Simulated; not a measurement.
## BH2O2 (charge +1): molecular dynamics (part 4 of 4)

BH2O2, charge +1, SMILES OB=[OH+]; RKS PBE/def2-SVP. It belongs to a series of runs on one base structure; here: dynamics from the last frame of an earlier run.

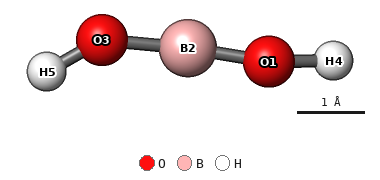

Figure 1. The geometry at step 289 of the log (ball-and-stick view, seen on its broad side; atoms are numbered from 1 in the order of the input).

Trajectory as extended XYZ, continued
```
5
Properties=species:S:1:pos:R:3:forces:R:3 step=167 time_fs=83.5 energy=-4787.81142 temperature=400.3
O    -0.8558    0.0981   -0.8745   -0.8239   0.5379  -0.9032
B    -0.1239    0.1017    0.1436    0.9103  -0.3216   1.7426
O     0.5825    0.0566    1.2163   -1.0331   0.3949  -1.6056
H    -1.5446    0.5177   -1.4728    0.8989  -0.4784   0.7958
H     1.1339   -0.4376    1.8481    0.0478  -0.1329  -0.0295
5
Properties=species:S:1:pos:R:3:forces:R:3 step=178 time_fs=89.0 energy=-4787.78406 temperature=330.7
O    -0.8616    0.1018   -0.8807    1.0094   0.0756   1.2107
B    -0.0864    0.0751    0.1567   -2.5419   0.2799  -2.7590
O     0.5658    0.0623    1.2065    0.4759   0.2452   0.5754
H    -1.5763    0.5869   -1.3714    0.6080  -0.2800   0.4908
H     1.1205   -0.3719    1.8603    0.4486  -0.3207   0.4821
5
Properties=species:S:1:pos:R:3:forces:R:3 step=189 time_fs=94.5 energy=-4787.77685 temperature=314.7
O    -0.8488    0.1040   -0.8670    0.5844  -0.9619  -0.5767
B    -0.0984    0.0537    0.1214    0.9448   0.0408   2.1321
O     0.5570    0.0691    1.2045    0.5124  -0.4773   0.1892
H    -1.5418    0.6356   -1.2259   -1.3063   0.9633  -0.7601
H     1.1502   -0.3336    1.9069   -0.7352   0.4352  -0.9845
5
Properties=species:S:1:pos:R:3:forces:R:3 step=200 time_fs=100.0 energy=-4787.75156 temperature=251.5
O    -0.8399    0.1014   -0.8697   -2.1474   1.2428  -1.7374
B    -0.0951    0.0347    0.1293    0.2727   0.2259   1.0989
O     0.5505    0.0736    1.1985   -0.4040   0.3625  -0.6692
H    -1.5938    0.7525   -1.1303    1.4651  -1.3122   0.4347
H     1.1300   -0.2769    1.8650    0.8136  -0.5190   0.8730
5
Properties=species:S:1:pos:R:3:forces:R:3 step=211 time_fs=105.5 energy=-4787.74759 temperature=240.3
O    -0.8480    0.1047   -0.8930    2.0475  -1.2964   1.2548
B    -0.0914    0.0214    0.1559   -2.2496   0.4375  -2.7390
O     0.5497    0.0785    1.1963    1.6076  -0.3044   2.0392
H    -1.5318    0.7529   -1.0216   -1.2085   1.0431  -0.3520
H     1.1701   -0.2657    1.8756   -0.1971   0.1202  -0.2029
5
Properties=species:S:1:pos:R:3:forces:R:3 step=222 time_fs=111.0 energy=-4787.74522 temperature=234.4
O    -0.8412    0.1012   -0.9038   -1.0466   0.7013  -0.5085
B    -0.1293    0.0189    0.1359    1.8013   0.1474   2.7032
O     0.5671    0.0801    1.2166   -0.6651  -0.3583  -1.3442
H    -1.5543    0.8020   -0.9710    0.4206  -0.6325  -0.2626
H     1.2149   -0.2577    1.8882   -0.5102   0.1421  -0.5879
5
Properties=species:S:1:pos:R:3:forces:R:3 step=233 time_fs=116.5 energy=-4787.77617 temperature=315.0
O    -0.8406    0.1020   -0.9165   -0.1744   0.6263   1.0174
B    -0.1348    0.0218    0.1662    0.0136   0.3613  -0.1066
O     0.5717    0.0780    1.2138   -1.2695   0.2541  -1.5690
H    -1.5747    0.7879   -0.9995    0.6558  -0.7669  -0.1193
H     1.2097   -0.2543    1.8394    0.7745  -0.4749   0.7775
5
Properties=species:S:1:pos:R:3:forces:R:3 step=244 time_fs=122.0 energy=-4787.75719 temperature=269.2
O    -0.8351    0.1054   -0.9118    2.2478  -1.2527   1.9288
B    -0.1410    0.0336    0.1918   -1.8298   0.3952  -2.8687
O     0.5672    0.0748    1.1970    1.6847  -0.5356   1.9591
H    -1.5570    0.6982   -1.0774   -1.3715   1.0217  -0.3988
H     1.2445   -0.2933    1.8322   -0.7313   0.3715  -0.6204
5
Properties=species:S:1:pos:R:3:forces:R:3 step=256 time_fs=128.0 energy=-4787.74949 temperature=251.4
O    -0.8130    0.1032   -0.8832   -3.1662   1.1734  -2.9377
B    -0.1791    0.0569    0.1678    2.6025  -0.1149   3.4529
O     0.5757    0.0673    1.1956   -0.8193   0.0672  -0.9571
H    -1.6257    0.6328   -1.2171    1.4848  -1.0570   0.5248
H     1.2356   -0.3253    1.7983   -0.1018  -0.0687  -0.0828
5
Properties=species:S:1:pos:R:3:forces:R:3 step=267 time_fs=133.5 energy=-4787.83571 temperature=470.9
O    -0.8198    0.1084   -0.8860    0.7293  -0.2795   0.7077
B    -0.1684    0.0776    0.2028   -1.1933   0.0842  -1.9751
O     0.5747    0.0610    1.1848    0.4387   0.3420   0.9074
H    -1.5905    0.4751   -1.3351   -0.5102   0.2366  -0.1947
H     1.2089   -0.3717    1.7584    0.5354  -0.3833   0.5548
5
Properties=species:S:1:pos:R:3:forces:R:3 step=278 time_fs=139.0 energy=-4787.83400 temperature=468.1
O    -0.8247    0.1115   -0.8874    0.6700  -0.0503   0.8340
B    -0.1767    0.0991    0.2031   -0.5954  -0.2104  -1.3112
O     0.5845    0.0568    1.1915    0.9642  -0.3952   1.1797
H    -1.5897    0.3485   -1.4319   -0.2987   0.1215  -0.0625
H     1.2187   -0.4584    1.7679   -0.7400   0.5344  -0.6400
5
Properties=species:S:1:pos:R:3:forces:R:3 step=289 time_fs=144.5 energy=-4787.72104 temperature=183.1
O    -0.8242    0.1162   -0.8801   -2.3121   0.3830  -2.4369
B    -0.1938    0.1144    0.1787    2.5647  -0.7243   3.0756
O     0.6002    0.0537    1.2083   -2.0891   1.0675  -2.2387
H    -1.6131    0.2176   -1.5186    1.4521  -0.1487   1.2614
H     1.1689   -0.5157    1.7332    0.3844  -0.5775   0.3386
5
Properties=species:S:1:pos:R:3:forces:R:3 step=300 time_fs=150.0 energy=-4787.75022 temperature=259.6
O    -0.8375    0.1243   -0.8885    3.1011   0.2248   3.4492
B    -0.1639    0.1123    0.2055   -1.6596  -0.4034  -2.7832
O     0.5922    0.0607    1.1997    0.6279  -0.0606   0.9151
H    -1.5436    0.0953   -1.4964   -1.8846  -0.0232  -1.4360
H     1.1169   -0.6115    1.6940   -0.1848   0.2622  -0.1451
5
Properties=species:S:1:pos:R:3:forces:R:3 step=311 time_fs=155.5 energy=-4787.82262 temperature=444.4
O    -0.8287    0.1354   -0.8688   -1.1999  -0.0280  -1.2337
B    -0.1613    0.0983    0.1826   -0.0649  -0.3903  -0.1974
O     0.5888    0.0709    1.2001    0.4267  -0.2955   0.6014
H    -1.5834   -0.0129   -1.5189    1.0442   0.2538   1.0111
H     1.0436   -0.6908    1.6425   -0.2061   0.4600  -0.1813
5
Properties=species:S:1:pos:R:3:forces:R:3 step=322 time_fs=161.0 energy=-4787.78174 temperature=340.6
O    -0.8266    0.1498   -0.8581   -1.9701   0.0297  -2.6984
B    -0.1593    0.0742    0.1558    1.9822  -0.2610   2.9379
O     0.5890    0.0805    1.2068   -0.8963   0.6234  -1.0863
H    -1.5668   -0.1083   -1.4591    0.4173   0.2385   0.3507
H     0.9682   -0.7169    1.5942    0.4669  -0.6306   0.4960
5
Properties=species:S:1:pos:R:3:forces:R:3 step=333 time_fs=166.5 energy=-4787.73264 temperature=218.1
O    -0.8437    0.1659   -0.8774    2.5755   0.5450   2.3951
B    -0.1241    0.0444    0.1792   -2.4576   0.3440  -3.1740
O     0.5829    0.0908    1.2057    1.3794  -1.2046   1.7798
H    -1.5542   -0.1676   -1.4004   -1.4089  -0.6610  -0.9319
H     0.9460   -0.7575    1.6073   -0.0885   0.9766  -0.0689
5
Properties=species:S:1:pos:R:3:forces:R:3 step=344 time_fs=172.0 energy=-4787.77012 temperature=316.4
O    -0.8420    0.1837   -0.8793   -1.5071  -1.0155  -1.1385
B    -0.1324    0.0220    0.1492    0.4569   0.2710   1.0842
O     0.5903    0.0900    1.2220   -0.9422   0.1182  -1.3853
H    -1.6272   -0.2711   -1.3728    1.6093   0.9809   1.0466
H     0.9653   -0.6835    1.6726    0.3831  -0.3547   0.3929
5
Properties=species:S:1:pos:R:3:forces:R:3 step=356 time_fs=178.0 energy=-4787.82320 temperature=451.1
O    -0.8440    0.1963   -0.8858    0.6078   0.2044   0.1504
B    -0.1334    0.0063    0.1404    1.1461   0.2875   1.9874
O     0.5858    0.0832    1.2203   -1.0640  -0.2170  -1.5975
H    -1.5858   -0.2938   -1.2567   -0.7119  -0.3270  -0.4370
H     1.0374   -0.5842    1.7815    0.0219   0.0519  -0.1033
5
Properties=species:S:1:pos:R:3:forces:R:3 step=367 time_fs=183.5 energy=-4787.79137 temperature=372.1
O    -0.8419    0.2054   -0.8911    1.2161  -0.4441   1.5351
B    -0.1123    0.0000    0.1739   -2.4796   0.4756  -3.2886
O     0.5665    0.0710    1.1956    1.6382  -0.4854   2.2935
H    -1.6092   -0.3157   -1.2080   -0.0401   0.0072  -0.0352
H     1.1073   -0.4472    1.8489   -0.3346   0.4466  -0.5048
5
Properties=species:S:1:pos:R:3:forces:R:3 step=378 time_fs=189.0 energy=-4787.79083 temperature=374.9
O    -0.8237    0.2073   -0.8766   -2.2972  -1.0110  -1.7023
B    -0.1366    0.0055    0.1491    1.2196   0.1262   1.8091
O     0.5636    0.0553    1.1943   -0.8248   0.2550  -0.9482
H    -1.6450   -0.3291   -1.1680    1.3257   0.9975   0.3059
H     1.1611   -0.2728    1.8671    0.5768  -0.3678   0.5354
5
Properties=species:S:1:pos:R:3:forces:R:3 step=389 time_fs=194.5 energy=-4787.77170 temperature=329.0
O    -0.8245    0.2020   -0.8805    1.5122   1.1476  -0.0463
B    -0.1402    0.0157    0.1555    0.9179   0.1971   1.2236
O     0.5584    0.0395    1.1913    0.4288  -0.1651   0.4647
H    -1.5932   -0.2497   -1.1484   -2.3434  -1.2408  -1.0423
H     1.2435   -0.1260    1.8868   -0.5154   0.0612  -0.5997
5
Properties=species:S:1:pos:R:3:forces:R:3 step=400 time_fs=200.0 energy=-4787.75500 temperature=287.0
O    -0.8285    0.1994   -0.8956   -0.7210  -1.0340   0.6326
B    -0.1266    0.0306    0.1857   -2.3268   0.3585  -3.2476
O     0.5572    0.0217    1.1942    1.3473  -0.0560   1.8870
H    -1.6985   -0.2346   -1.2312    1.6946   0.7721   0.7129
H     1.2849    0.0222    1.8401    0.0060  -0.0405   0.0151
```

The run was set up as follows.

Input
```yaml
crystal:
  periodic: [false, false, false]
  atoms:
    - { symbol: O, position_ang: [-0.918082, 0.107319, -0.836249] }
    - { symbol: B, position_ang: [-0.105065, 0.097783, 0.129849] }
    - { symbol: O, position_ang: [0.565427, 0.030712, 1.212338] }
    - { symbol: H, position_ang: [-0.719168, 0.486481, -1.733244] }
    - { symbol: H, position_ang: [1.365699, -0.101187, 1.711587] }
total_charge: 1
basis:
  gaussian: { orbitals: def2-SVP }
hamiltonian:
  xc: pbe
md:
  timestep: 0.5
  n_steps: 400
  ensemble: nvt_nose_hoover
  temperature: 400.0
  initial_velocities: maxwell_boltzmann
  seed: 229790
  nose_hoover: { tau: 300.0, chain_length: 1 }
```

Run as:
```bash
dft run input.yaml --threads 1 --pin off --max-ram 2048MiB --backend cpu --events-out ev --progress --plain --runs-dir out
```

Key numbers

| quantity | value |
| --- | --- |
| outcome | finished |
| mean temperature over the second half | 321 K |
| trajectory | 400 steps, 200 fs |
| ensemble | nvt_nose_hoover |
| temperature in the input | 400.0 K |
| time step | 0.5 fs |
| potential energy (last step) | −4787.7550 eV |
| mean-field energy (last step) | −4787.7550 eV |
| largest force (length of the vector) (last step) | 4.011 eV/Å |
| hardware | 1 thread of Arm Neoverse V1, 24 GiB of memory available, shared host |
| wall time | 4.6 min |
| peak memory | 0.09 GiB |

Notes

So short a trajectory is not equilibrated.
